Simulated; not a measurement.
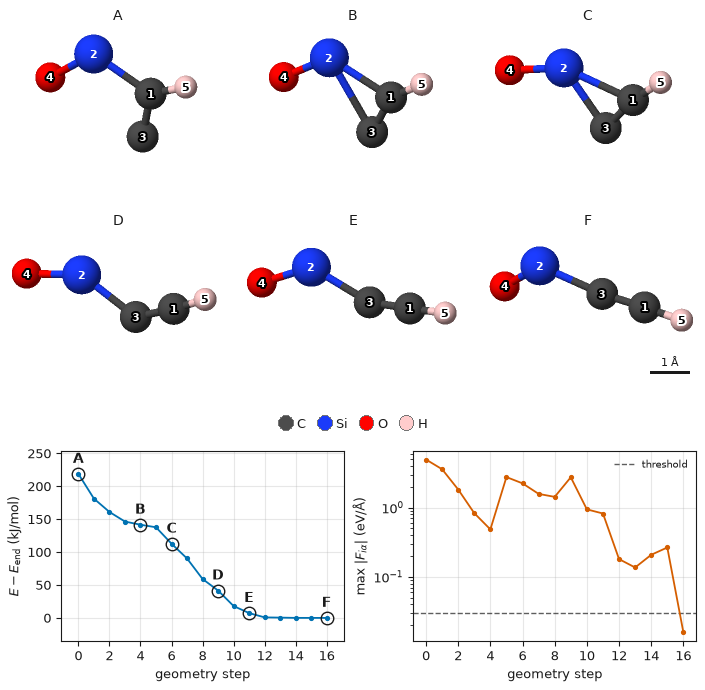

Frames of a relaxation of C$_{2}$HOSi (multiplicity 2), marked on the history of the run. Style: ball-and-stick. Shown at a tilt.



The calculation used UKS PBE-D4/def2-SVP.

Input
```yaml
crystal:
  periodic: [false, false, false]
  atoms:
    - {symbol: C, position_ang: [-0.282887, 0.471405, -0.144230]}
    - {symbol: Si, position_ang: [-1.640388, -0.583542, -0.768430]}
    - {symbol: C, position_ang: [0.652718, -0.344370, 0.317398]}
    - {symbol: O, position_ang: [-1.246310, -2.307534, -0.842298]}
    - {symbol: H, position_ang: [-0.168320, 1.550019, -0.111330]}
basis:
  gaussian: {orbitals: def2-SVP}
magnetization: {spin_polarized: true, initial_magnetization: 1}
hamiltonian: {xc: pbe, dispersion: d4}
relax: {f_tol: 0.03, max_steps: 250}
```

Run as
```bash
dft run in.yaml --threads 2 --pin off --events-out ev --progress --plain --max-ram 4352MiB
```

**What happens along the run?**

After 16 geometry steps the energy has fallen by 218.9 kJ/mol. The largest force component goes from 4.9 to 0.016 eV/Å. C3 moves most after the best rigid fit: 1.36 Å. Largest moves by element: C 1.36 Å, H 1.00 Å, Si 0.75 Å, O 0.52 Å. Among the contacts that change: C1–Si2 1.829 → 3.056 Å, Si2–C3 2.548 → 1.833 Å, Si2–O4 1.770 → 1.565 Å, C1–C3 1.324 → 1.233 Å. New bonds form, among them: Si2–C3 (2.55 → 1.83 Å). Bonds break, among them: C1–Si2 (1.83 → 3.06 Å). Bond angles that change, for instance: C3–C1–H5 121.8° → 178.2°. From step 0 to 4: Si2 moves most (0.22 Å), energy −77.2 kJ/mol. From step 4 to 6: Si2 moves most (0.32 Å), energy −28.9 kJ/mol. From step 6 to 9: H5 moves most (0.47 Å), energy −71.2 kJ/mol. From step 9 to 11: C3 moves most (0.40 Å), energy −34.2 kJ/mol. From step 11 to 16: C3 moves most (0.30 Å), energy −7.37 kJ/mol.

```json
{"step": "0", "E − E(0), kJ/mol": "0.00", "largest force component, eV/Å": "4.9447"}
{"step": "1", "E − E(0), kJ/mol": "-37.56", "largest force component, eV/Å": "3.5815"}
{"step": "2", "E − E(0), kJ/mol": "-57.80", "largest force component, eV/Å": "1.8245"}
{"step": "3", "E − E(0), kJ/mol": "-72.41", "largest force component, eV/Å": "0.8313"}
{"step": "4", "E − E(0), kJ/mol": "-77.21", "largest force component, eV/Å": "0.4845"}
{"step": "5", "E − E(0), kJ/mol": "-81.09", "largest force component, eV/Å": "2.7594"}
{"step": "6", "E − E(0), kJ/mol": "-106.09", "largest force component, eV/Å": "2.2391"}
{"step": "7", "E − E(0), kJ/mol": "-128.53", "largest force component, eV/Å": "1.5776"}
{"step": "8", "E − E(0), kJ/mol": "-159.70", "largest force component, eV/Å": "1.4289"}
{"step": "9", "E − E(0), kJ/mol": "-177.28", "largest force component, eV/Å": "2.7411"}
{"step": "10", "E − E(0), kJ/mol": "-200.84", "largest force component, eV/Å": "0.9428"}
{"step": "11", "E − E(0), kJ/mol": "-211.52", "largest force component, eV/Å": "0.8215"}
{"step": "12", "E − E(0), kJ/mol": "-218.07", "largest force component, eV/Å": "0.1803"}
{"step": "13", "E − E(0), kJ/mol": "-218.40", "largest force component, eV/Å": "0.1365"}
{"step": "14", "E − E(0), kJ/mol": "-218.82", "largest force component, eV/Å": "0.2082"}
{"step": "15", "E − E(0), kJ/mol": "-218.83", "largest force component, eV/Å": "0.2654"}
{"step": "16", "E − E(0), kJ/mol": "-218.89", "largest force component, eV/Å": "0.0158"}
```

The run behind this (5 atoms in its input) took 20 s of wall time on 2 threads of Intel Xeon 6975P-C. The host was shared, so the time is rough. The program was a development build.
